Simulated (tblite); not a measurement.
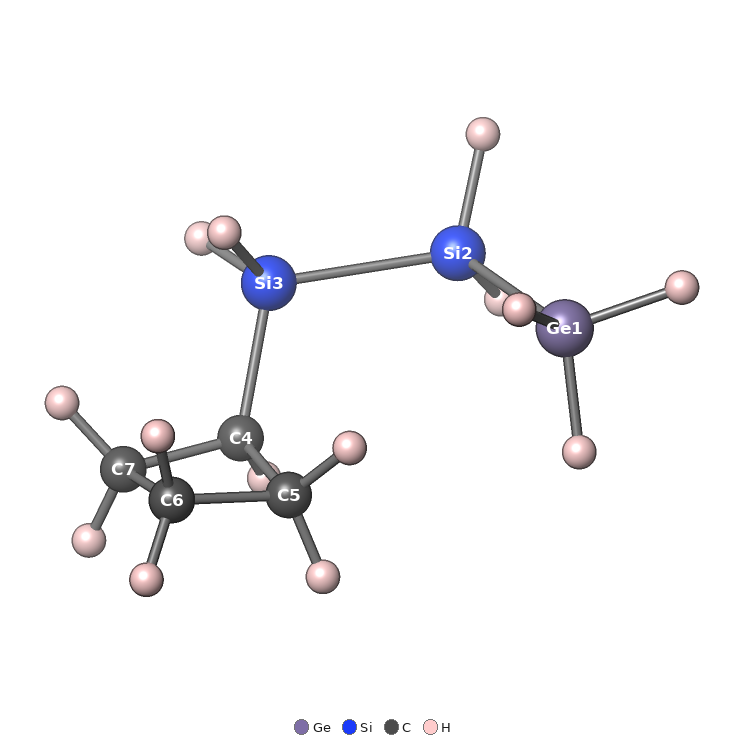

Distant atoms are faded towards the background colour. The computed structure is the end point of a GFN2-xTB optimisation. A GFN2-xTB frequency run at this geometry shows a minimum.

**How is the 4-membered ring C4–C5–C6–C7 puckered?**

It is puckered (butterfly). The Cremer–Pople amplitude Q is 0.17 Å.

**Give the torsion angles round the ring, beginning with the bond from its second to its third atom.**

13°, −13°, 12°, −12°.

Time and hardware: the GFN2-xTB harmonic vibrations run behind this (21 atoms in its input) took 1.9 s of wall time on one thread of Arm Neoverse N1, with a peak memory of 0.18 GiB. The host was shared with other jobs, which can slow a run.
